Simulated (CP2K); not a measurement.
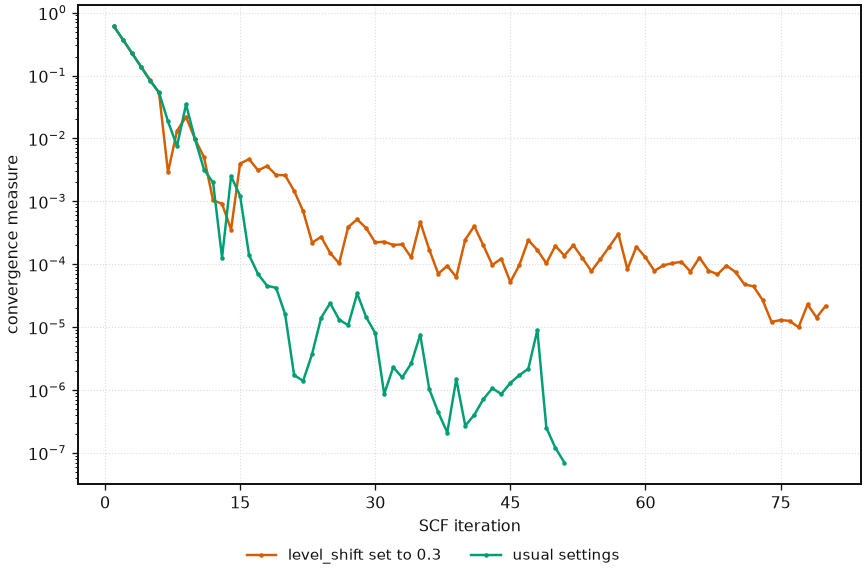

Two SCF runs that differ in one setting.
C$_{3}$H$_{6}$BCl$_{2}$ (SMILES C[C](C)B(Cl)Cl), multiplicity 2; UHF MNDO (CP2K).

Q: How did each SCF end?

A: “usual settings” converged in 51 iterations. “level_shift set to 0.3” stopped unconverged after 80 (an uneven descent, unfinished). A level shift pushes the empty orbitals up, which shortens each step: safer, but slower.

Of two timed runs behind this (inputs of 12 atoms; 1 unconverged or failed), the shorter lasted 0.36 s of wall time and the longer 0.44 s, on one thread of Arm Neoverse V1. The hosts were shared with other jobs.
